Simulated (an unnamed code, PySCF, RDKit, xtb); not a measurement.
**WH2Cl2O2F2: ranking a sample of isomers**

A sample of isomers of WH2Cl2O2F2 is drawn. Aim: find which of them has the lowest free energy at 298.15 K, then its properties. The sample is small against all isomers, and the most stable one of this formula need not be in it. One structure proposed beforehand is put among the starts (marked given), to see whether the search confirms or beats it.

The funnel: GFN2-xTB relaxations, single points with a density functional, relaxations at PBE0-D4/def2-SVP, harmonic vibrations (at GFN2-xTB), and a last energy at a higher level. All values are calculated.

3 further runs of the same task are left out: 3 set aside as unsound or not needed.

## Step 1: Possible bonding patterns

Isomers were drawn by moving bonds and hydrogen atoms under normal valences; this is a sample, not all of them. O–O, O–halogen and N–halogen bonds and N–N–N chains are not drawn. That gives 1 candidate.

```
label                             SMILES     spin
 c630  [OH][W]([OH])([F])([F])([Cl])[Cl]  singlet
```

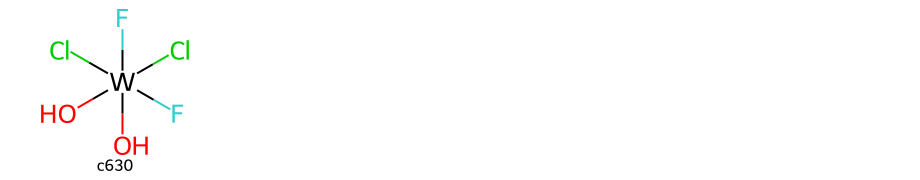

Structural formulas of the candidates.

Candidates are built by distance geometry, with a force field where one applies, in up to four conformers (letters a to d). 6 more come from a given structure, shaken or with two atoms exchanged.

## Step 2: Search with GFN2-xTB

All 10 starts are relaxed the same way. One of them, c630a (given structure), in full:

start.xyz reads:

```xyz
9
c630a
Cl    -1.636970     1.286410     1.141670
Cl     1.553460    -0.628490    -1.682000
F     -1.068480     0.692770    -1.681330
F      0.733140     1.922090    -0.470450
O     -0.889980    -1.325600    -0.108090
O      1.061860     0.000680     1.199610
W     -0.032570     0.260670    -0.213450
H     -1.401600    -2.145420    -0.124820
H      1.681150    -0.063100     1.938860
```

Command:

```
$ xtb start.xyz --gfn 2 --opt
```

The log of the run (excerpt; [...] marks lines left out):

```text
* xtb version 6.7.1
[...]
          :  # basis functions                  48          :
[...]
          :  # electrons                        48          :
[...]
          :  Hamiltonian                  GFN2-xTB          :
[...]
          :  net charge                          0          :
          :  unpaired electrons                  0          :
[...]
   *** convergence criteria satisfied after 24 iterations ***
[...]
   *** GEOMETRY OPTIMIZATION CONVERGED AFTER 1 ITERATIONS ***
[...]
   *** convergence criteria satisfied after 3 iterations ***
[...]
         ::                     SUMMARY                     ::
         :::::::::::::::::::::::::::::::::::::::::::::::::::::
         :: total energy             -30.512355717194 Eh    ::
         :: gradient norm              0.000335356300 Eh/a0 ::
         :: HOMO-LUMO gap              4.208202644845 eV    ::
         ::.................................................::
         :: SCC energy               -30.571426925592 Eh    ::
         :: -> isotropic ES           -0.131796018841 Eh    ::
         :: -> anisotropic ES         -0.011210601960 Eh    ::
         :: -> anisotropic XC         -0.021089152391 Eh    ::
         :: -> dispersion             -0.008623946192 Eh    ::
         :: repulsion energy           0.059071208398 Eh    ::
         :: add. restraining           0.000000000000 Eh    ::
         :: total charge              -0.000000000000 e     ::
         :::::::::::::::::::::::::::::::::::::::::::::::::::::
[...]
        24        2.0000           -0.4445627             -12.0972 (HOMO)
        25                         -0.2899141              -7.8890 (LUMO)
[...]
     #   Z          covCN         q      C6AA      α(0)
     1  17          0.857    -0.285   108.206    15.914
     2  17          0.857    -0.285   108.207    15.914
     3   9          0.759    -0.402    13.550     4.348
     4   9          0.759    -0.402    13.548     4.347
     5   8          1.633    -0.561    24.265     6.649
     6   8          1.633    -0.561    24.261     6.649
     7  74          4.889     1.736   323.259    39.654
     8   1          0.805     0.380     0.522     1.135
     9   1          0.805     0.380     0.522     1.135
[...]
     #   Z sym  total        # sym  WBO       # sym  WBO       # sym  WBO
 ---------------------------------------------------------------------------
     1  17      1.209 --     7      0.945
     2  17      1.209 --     7      0.945
     3   9      1.016 --     7      0.808
     4   9      1.017 --     7      0.808
     5   8      2.155 --     7      1.104     8      0.805
     6   8      2.155 --     7      1.104     9      0.805
     7  74      5.790 --     6      1.104     5      1.104     1      0.945
                             2      0.945     4      0.808     3      0.808
     8   1      0.855 --     5      0.805
     9   1      0.855 --     6      0.805
 ---------------------------------------------------------------------------
[...]
molecular dipole:
                 x           y           z       tot (Debye)
 q only:        0.212      -1.667       1.372
   full:        0.194      -1.527       1.259       5.055
molecular quadrupole (traceless):
[...]
          | TOTAL ENERGY              -30.512355717194 Eh   |
          | GRADIENT NORM               0.000335356300 Eh/α |
          | HOMO-LUMO GAP               4.208202644845 eV   |
           -------------------------------------------------
[...]
```

## Step 3: Distinct minima at GFN2-xTB

10 of the 10 relaxations converged; the search merged 4 into others by its test of bonds and energy. 6 distinct structures remain:

| label | start | SMILES after | spin | energy (kcal/mol) | note |
| --- | --- | --- | --- | --- | --- |
| c691 | altered | [OH][W]([OH])([F])([F])([Cl])[Cl] | singlet | 0.0 |  |
| c938 | altered | [OH][W]([OH])([F])([F])([Cl])[Cl] | singlet | 7.8 |  |
| c630b | drawn | [OH][W]([OH])([F])([F])([Cl])[Cl] | singlet | 8.1 |  |
| c630c | drawn | [OH][W]([OH])([F])([F])([Cl])[Cl] | singlet | 10.9 |  |
| c257 | altered | [FH].[O][W]([OH])([F])([Cl])[Cl] ‡ | singlet | 61.1 | loosely bound |
| c178 | altered | [O][WH]([OH])([F])([F])([Cl])[Cl] ‡ | triplet | 75.8 |  |

‡ marks the bonded skeleton alone, with all bonds drawn single: no Lewis structure was assigned that passes a check against the bond lengths.

GFN2-xTB has no spin polarisation, so it can't rank spin states and is rough for open shells.

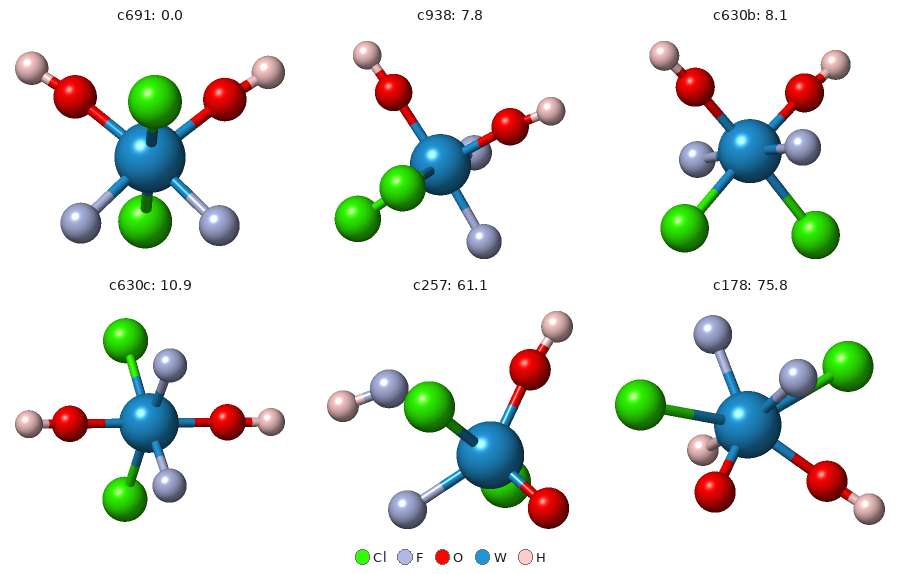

The 6 lowest minima that did not fall apart, with their GFN2-xTB energies in kcal/mol.

## Step 4: Screening with a density functional

A choice of the minima (the low ones first, few conformers of a pattern, up to a cap) and the lowest that fell apart get a single point at r2SCAN-D4/def2-SVP on the tight-binding geometry. Some singlets are also tried as triplets at the same geometry (label ending in t). Within 30 kcal/mol but not screened, among others: c630b, c630c. The first, c691:

input.yaml reads:

```yaml
basis:
  gaussian:
    orbitals: def2-SVP
crystal:
  periodic: [false, false, false]
  atoms:
    - symbol: Cl
      position_ang: [-1.705381, 1.278887, 1.035183]
    - symbol: Cl
      position_ang: [1.406872, -0.784172, -1.771484]
    - symbol: F
      position_ang: [-1.214018, 0.544271, -1.766660]
    - symbol: F
      position_ang: [0.622732, 1.827540, -0.668599]
    - symbol: O
      position_ang: [-0.993424, -1.394490, -0.101016]
    - symbol: O
      position_ang: [0.991861, -0.006426, 1.087564]
    - symbol: W
      position_ang: [-0.138661, 0.182983, -0.308124]
    - symbol: H
      position_ang: [-1.507261, -2.212528, -0.067312]
    - symbol: H
      position_ang: [1.634603, -0.020909, 1.809279]
hamiltonian:
  xc: r2scan
  dispersion: d4
scf:
  lower_state_search: "off"
output: {orbitals: {seedname: orbitals}}
```

Command:

```
$ dft run input.yaml --threads 2 --pin off --max-ram 6090MiB --events-out events.jsonl --progress --plain --runs-dir runs
```

The log of the run (excerpt; [...] marks lines left out):

```text
Warning: RAYON_NUM_THREADS=2 ignored (pool sized by the plan → 2); use --threads N
Functional definition: r2SCAN
  name "r2SCAN"
[...]
1395 factors; their error is unknown
[...]
mean field -36418.53557836 eV, -1338.3564971346 hartree, gradient 5.5e-6 eV, S^2 0.000000; 0 other end points of the search recorded, 0 dependent functions left out
reference -36418.53560390 eV, -1338.3564980734 hartree; 42, 42 occupied and 92, 92 virtual orbitals, 1395 factors
Total energy: -36418.60883380 eV, -1338.3591892223 hartree
Checks for a lower state left out: stability, starts, cluster_reference, orbital_swaps, neighbouring_geometries, increment
```

It took 4.8 s on 2 threads of Arm Neoverse V1, shared host; peak memory 0.18 GiB.

Relative energies in kcal/mol, each column from its lowest structure that stays in one piece:

| label | SMILES | spin | GFN2-xTB | r2SCAN-D4/def2-SVP |
| --- | --- | --- | --- | --- |
| c691 | [OH][W]([OH])([F])([F])([Cl])[Cl] | singlet | 0.0 | 0.0 |
| c938 | [OH][W]([OH])([F])([F])([Cl])[Cl] | singlet | 7.8 | 3.5 |
| c257 | [FH].[O][W]([OH])([F])([Cl])[Cl] ‡ | singlet | 61.1 | 6.1 |
| c691t | [OH][W]([OH])([F])([F])([Cl])[Cl] | triplet | – | 79.9 |
| c257t | [FH].[O][W]([OH])([F])([Cl])[Cl] ‡ | triplet | – | 86.2 |
| c178 | [O][WH]([OH])([F])([F])([Cl])[Cl] ‡ | triplet | 75.8 | 146.1 |

‡ marks the bonded skeleton alone, with all bonds drawn single: no Lewis structure was assigned that passes a check against the bond lengths.

Measured from c691, GFN2-xTB misplaces c257 by 55 kcal/mol against r2SCAN-D4/def2-SVP, so minima dropped on its energies alone could hide the lowest isomer.

## Step 5: Third filter: density-functional geometries

3 candidates are relaxed at PBE0-D4/def2-SVP (chosen among the lowest in one piece). The first, c691:

input.yaml reads:

```yaml
basis:
  gaussian:
    orbitals: def2-SVP
crystal:
  periodic: [false, false, false]
  atoms:
    - {symbol: Cl, position_ang: [-1.705381, 1.278887, 1.035183]}
    - {symbol: Cl, position_ang: [1.406872, -0.784172, -1.771484]}
    - {symbol: F, position_ang: [-1.214018, 0.544271, -1.766660]}
    - {symbol: F, position_ang: [0.622732, 1.827540, -0.668599]}
    - {symbol: O, position_ang: [-0.993424, -1.394490, -0.101016]}
    - {symbol: O, position_ang: [0.991861, -0.006426, 1.087564]}
    - {symbol: W, position_ang: [-0.138661, 0.182983, -0.308124]}
    - {symbol: H, position_ang: [-1.507261, -2.212528, -0.067312]}
    - {symbol: H, position_ang: [1.634603, -0.020909, 1.809279]}
scf:
  lower_state_search: off
relax:
  f_tol: 0.006
hamiltonian:
  xc: {name: PBE0}
  dispersion: d4
```

Command:

```
$ dft run input.yaml --threads 2 --pin off --max-ram 6090MiB --events-out events.jsonl --progress --plain --runs-dir runs
```

The log of the run (excerpt; [...] marks lines left out):

```text
Warning: RAYON_NUM_THREADS=2 ignored (pool sized by the plan → 2); use --threads N
[...]
Functional definition: PBE0
  name "PBE0"
[...]
1366 factors; integrals over basis functions are off by at most 2.0e-4 eV
[...]
mean field -36404.57880716 eV, -1337.8435952532 hartree, gradient 2.3e-6 eV, S^2 0.000000; 0 other end points of the search recorded, 0 dependent functions left out
[...]
reference -36404.57886199 eV, -1337.8435972682 hartree; 42, 42 occupied and 92, 92 virtual orbitals, 1366 factors
relax step   1: F+E_penalty+E_count = -36404.84453693 eV  Δ(F+E_penalty+E_count) = +0.000e0 eV  max|allowed force component| = 1.278e0 eV/Å  Δτ_max = 0.0000 Å  (19 SCF iters, accepted)
[...]
relax step   3: F+E_penalty+E_count = -36404.88936117 eV  Δ(F+E_penalty+E_count) = -3.965e-3 eV  max|allowed force component| = 1.370e-1 eV/Å  Δτ_max = 0.0175 Å  (23 SCF iters, accepted)
[...]
Atom 0 at    -1.687435     1.238688     1.061939 Å, force     0.001388    -0.001313     0.000429 eV/Å
Atom 1 at     1.400946    -0.817541    -1.728750 Å, force    -0.000001    -0.001330     0.000236 eV/Å
Atom 2 at    -1.214997     0.492570    -1.724830 Å, force    -0.001424    -0.003941     0.002078 eV/Å
Atom 3 at     0.641328     1.780105    -0.625082 Å, force     0.001070    -0.001244     0.004565 eV/Å
Atom 4 at    -0.993705    -1.486531    -0.027872 Å, force    -0.003265    -0.000185    -0.002841 eV/Å
Atom 5 at     1.016944    -0.085220     1.170917 Å, force     0.000650     0.004622     0.001896 eV/Å
Atom 6 at    -0.129369     0.120928    -0.251952 Å, force     0.001154     0.003282    -0.005848 eV/Å
Atom 7 at    -1.667195    -2.103196    -0.331835 Å, force     0.002501     0.002048     0.001521 eV/Å
Atom 8 at     1.730806     0.275353     1.706297 Å, force    -0.002072    -0.001940    -0.002036 eV/Å
Dipole moment:     0.089273    -0.575554     0.523221 e Å
Checks for a lower state left out: stability, starts, cluster_reference, orbital_swaps, neighbouring_geometries, increment
```

Wall time 54 s (2 threads of Arm Neoverse V1, shared host); peak memory 0.31 GiB.

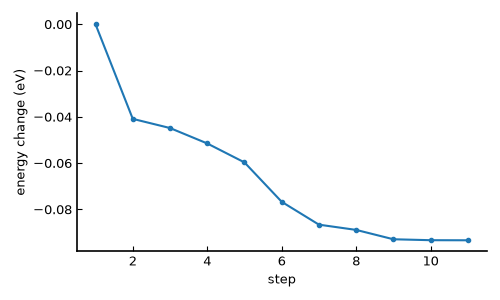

Energy along the run, all evaluated steps.

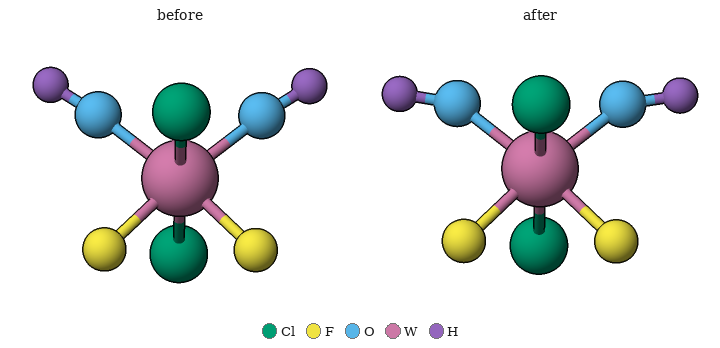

Before and after, at one scale.

After the run. Bond lengths: Cl1–W7 2.324 Å, Cl2–W7 2.325 Å, F3–W7 1.867 Å, F4–W7 1.867 Å, O5–W7 1.839 Å, O6–W7 1.839 Å, O5–H8 0.962 Å, O6–H9 0.962 Å. Some angles: Cl1–W7–Cl2 174.0°, Cl1–W7–F3 87.7°, Cl1–W7–F4 87.8°, Cl1–W7–O5 92.1°, Cl1–W7–O6 92.0°, Cl2–W7–F3 87.8°, Cl2–W7–F4 87.7°, Cl2–W7–O5 91.9°, Cl2–W7–O6 92.1°, F3–W7–F4 84.6°.

## Step 6: After refinement

```
label     spin  r2SCAN-D4/def2-SVP (kcal/mol)  PBE0-D4/def2-SVP, relaxed (kcal/mol)   time
 c257  singlet                            6.1                                   0.0  100 s
 c691  singlet                            0.0                                   1.3   54 s
 c938  singlet                            3.5                                   3.0  2 min
```

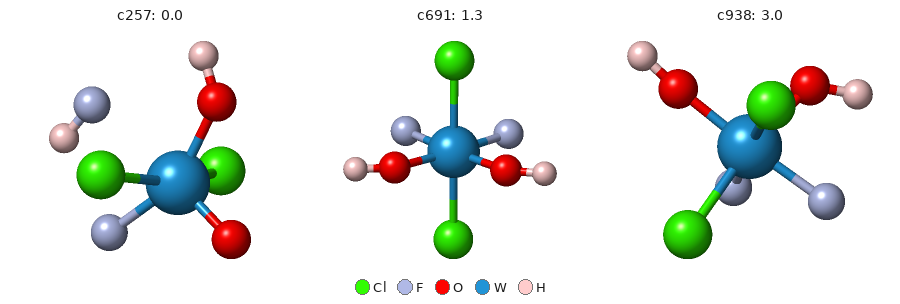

The relaxed structures, with energies at PBE0-D4/def2-SVP in kcal/mol.

## Step 7: Harmonic analysis of the finalists

The lowest few go on as finalists, c257 though in two pieces. In this search the thermal terms come from GFN2-xTB at its own nearest minimum. The first, c691:

start.xyz reads:

```xyz
9
c691
Cl    -1.687435     1.238688     1.061939
Cl     1.400946    -0.817541    -1.728750
F     -1.214997     0.492570    -1.724830
F      0.641328     1.780105    -0.625082
O     -0.993705    -1.486531    -0.027872
O      1.016944    -0.085220     1.170917
W     -0.129369     0.120928    -0.251952
H     -1.667195    -2.103196    -0.331835
H      1.730806     0.275353     1.706297
```

Command:

```
$ xtb start.xyz --gfn 2 --ohess tight
```

The log of the run (excerpt; [...] marks lines left out):

```text
* xtb version 6.7.1
[...]
          :  # basis functions                  48          :
[...]
          :  # electrons                        48          :
[...]
          :  Hamiltonian                  GFN2-xTB          :
[...]
          :  net charge                          0          :
          :  unpaired electrons                  0          :
[...]
   *** convergence criteria satisfied after 25 iterations ***
[...]
   *** GEOMETRY OPTIMIZATION CONVERGED AFTER 15 ITERATIONS ***
[...]
   *** convergence criteria satisfied after 4 iterations ***
[...]
         ::                     SUMMARY                     ::
         :::::::::::::::::::::::::::::::::::::::::::::::::::::
         :: total energy             -30.512357443318 Eh    ::
         :: gradient norm              0.000349761075 Eh/a0 ::
         :: HOMO-LUMO gap              4.207665089864 eV    ::
         ::.................................................::
         :: SCC energy               -30.571374919388 Eh    ::
         :: -> isotropic ES           -0.131784873441 Eh    ::
         :: -> anisotropic ES         -0.011197147260 Eh    ::
         :: -> anisotropic XC         -0.021073608675 Eh    ::
         :: -> dispersion             -0.008623802225 Eh    ::
         :: repulsion energy           0.059017476070 Eh    ::
         :: add. restraining           0.000000000000 Eh    ::
         :: total charge               0.000000000000 e     ::
         :::::::::::::::::::::::::::::::::::::::::::::::::::::
[...]
        24        2.0000           -0.4445650             -12.0972 (HOMO)
        25                         -0.2899367              -7.8896 (LUMO)
[...]
molecular dipole:
                 x           y           z       tot (Debye)
 q only:        0.247      -1.591       1.445
   full:        0.227      -1.458       1.325       5.040
molecular quadrupole (traceless):
[...]
          | TOTAL ENERGY              -30.512357443391 Eh   |
          | TOTAL ENTHALPY            -30.470926779167 Eh   |
          | TOTAL FREE ENERGY         -30.520060060303 Eh   |
          | GRADIENT NORM               0.000349536616 Eh/α |
[...]
```

## Step 8: Zero-point energy and free-energy terms

As xtb prints them, at 298.15 K, with its own treatment of low modes:

```csv
label,SMILES,spin,lowest mode (cm⁻¹),zero-point (kcal/mol),G − E (kcal/mol)
c257,[FH].[O][W]([OH])([F])([Cl])[Cl] ‡,singlet,49i,17.5,-6.3
c691,[OH][W]([OH])([F])([F])([Cl])[Cl],singlet,97,18.3,-4.8
c938,[OH][W]([OH])([F])([F])([Cl])[Cl],singlet,101,18.2,-5.4
```

‡ marks the bonded skeleton alone, with all bonds drawn single: no Lewis structure was assigned that passes a check against the bond lengths.

c257 keeps an imaginary mode, a small one that points to a nearly free motion; the harmonic terms are rough for it.

## Step 9: The final energy

Each finalist gets a single point at CCSD(T)/def2-SVP + MP2/def2-TZVPP - MP2/def2-SVP.

c257, CCSD(T)/def2-SVP:

input.yaml reads:

```yaml
crystal:
  periodic: [false, false, false]
  atoms:
    - {symbol: Cl, position_ang: [-1.589813, 1.205740, 1.163621]}
    - {symbol: Cl, position_ang: [1.532594, -0.659515, -1.598218]}
    - {symbol: F, position_ang: [1.016571, -0.440322, 1.446141]}
    - {symbol: F, position_ang: [0.950394, 1.650834, -0.040711]}
    - {symbol: O, position_ang: [-1.098989, -1.326584, -0.346746]}
    - {symbol: O, position_ang: [-1.101916, 0.951808, -1.888634]}
    - {symbol: W, position_ang: [-0.297538, 0.330805, -0.560290]}
    - {symbol: H, position_ang: [-0.958953, -2.035247, 0.292786]}
    - {symbol: H, position_ang: [1.547660, 0.322490, 1.532050]}
basis:
  gaussian: {orbitals: def2-SVP}
correlation: {method: ccsd_t, frozen_orbitals: {O: 1, F: 1, W: 0, H: 0, Cl: 5}}
```

Command:

```
$ dft run input.yaml --threads 2 --pin off --max-ram 6090MiB --events-out events.jsonl --progress --plain --runs-dir runs
```

The log of the run (excerpt; [...] marks lines left out):

```text
Warning: RAYON_NUM_THREADS=2 ignored (pool sized by the plan → 2); use --threads N
Functional definition: HF
  name "HF"
[...]
1250 factors; integrals over basis functions are off by at most 1.5e-3 eV
[...]
mean field -36320.52738620 eV, -1334.7547625051 hartree, gradient 3.6e-6 eV, S^2 0.000000; 0 other end points of the search recorded, 0 dependent functions left out
14 core orbitals not correlated: weight in the atoms' cores, before any rotation towards them, 1.000 or more for the frozen orbitals, at most 0.000 for the correlated occupied ones
reference -36320.52738620 eV, -1334.7547625051 hartree; 28, 28 occupied and 92, 92 virtual orbitals, 1250 factors
second order -38.96154491 eV of doubles, -0.00000000 eV of singles
cycle   1  -36.12907872 eV  change     2.8e0 eV  update   2.9e-1
[...]
cycle  13  -38.08631972 eV  change   -5.8e-5 eV  update   1.1e-5
perturbative correction -1.41096206 eV, -0.0518518993 hartree
Total energy: -36360.02466798 eV, -1336.2062608382 hartree
```

Run time: 83 s. Hardware: 2 threads of Arm Neoverse V1, shared host; peak memory 1.1 GiB.

## Step 10: c257 at MP2/def2-TZVPP

Edit input.yaml of step 9 so:

```diff
@@ -1 +1,4 @@
+basis:
+  gaussian:
+    orbitals: def2-TZVPP
 crystal:
@@ -12,4 +15,4 @@
     - {symbol: H, position_ang: [1.547660, 0.322490, 1.532050]}
-basis:
-  gaussian: {orbitals: def2-SVP}
-correlation: {method: ccsd_t, frozen_orbitals: {O: 1, F: 1, W: 0, H: 0, Cl: 5}}
+correlation:
+  method: mp2
+  frozen_orbitals: {O: 1, F: 1, W: 0, H: 0, Cl: 5}
```

Command:

```
$ dft run input.yaml --threads 2 --pin off --max-ram 6090MiB --events-out events.jsonl --progress --plain --runs-dir runs
```

The log of the run:

```text
Warning: RAYON_NUM_THREADS=2 ignored (pool sized by the plan → 2); use --threads N
Functional definition: HF
  name "HF"
  exchange = exact_x
  correlation = 0
1865 factors; integrals over basis functions are off by at most 1.1e-3 eV
mean field evaluation 1: about -36329.5126 eV, gradient 8.3e1 eV
mean field evaluation 2: about -36329.8883 eV, gradient 8.3e1 eV
mean field evaluation 4: about -36341.8628 eV, gradient 1.5e1 eV
mean field evaluation 8: about -36342.2658 eV, gradient 1.4e0 eV
mean field evaluation 16: about -36342.2725 eV, gradient 1.6e-6 eV
mean field -36342.27251158 eV, -1335.5538811235 hartree, gradient 1.7e-6 eV, S^2 0.000000; 0 other end points of the search recorded, 0 dependent functions left out
14 core orbitals not correlated: weight in the atoms' cores, before any rotation towards them, 1.000 or more for the frozen orbitals, at most 0.000 for the correlated occupied ones
reference -36342.27251158 eV, -1335.5538811235 hartree; 28, 28 occupied and 250, 250 virtual orbitals, 1865 factors
second order -51.86240882 eV of doubles, -0.00000000 eV of singles
Total energy: -36394.13492040 eV, -1337.4597894939 hartree
```

Wall time 16 s (2 threads of Arm Neoverse V1, shared host); peak memory 0.92 GiB.

[end of part 1 of 2]
